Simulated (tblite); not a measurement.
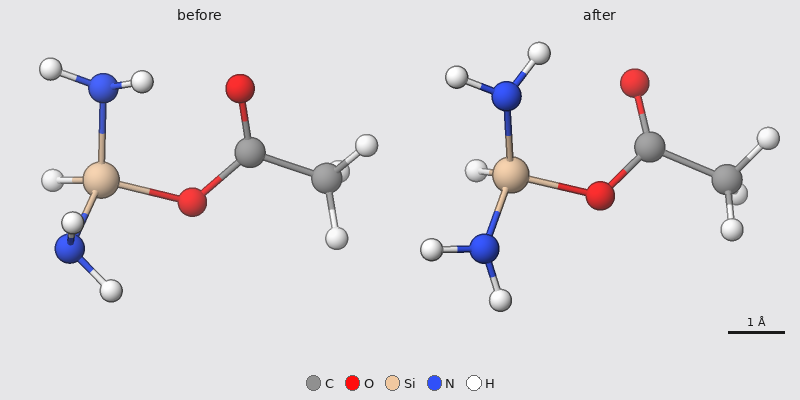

The structure of C₂H₈N₂O₂Si before (left) and after (right) a relaxation, at one scale.

The picture is a ball-and-stick view, seen at a tilt.

The calculation used GFN2-xTB geometry optimisation, gas phase (tblite). 

> Summarise the run.

The largest move after the best rigid fit is that of an H atom, 1.03 Å. By element the largest moves are H 1.03 Å, O 0.97 Å, N 0.59 Å, Si 0.34 Å, C 0.22 Å. Among the contacts that change: N–Si 1.790 → 1.717 Å, O–Si 1.736 → 1.669 Å, C–O 1.380 → 1.315 Å, H–N 1.061 → 1.004 Å. Bond angles that change, for instance: Si–N–H 106.1° → 118.0°, Si–N–H 107.0° → 118.3°, N–Si–H 109.0° → 116.8°. Among other motions, groups turn about O–Si by about 45°. The energy falls by 1.093 eV in 145 geometry steps.

Cost: the GFN2-xTB geometry optimisation behind this (15 atoms in its input) needed 1.4 s on one thread of Arm Neoverse N1, with a peak memory of 0.18 GiB. The host was shared, so the time is rough.
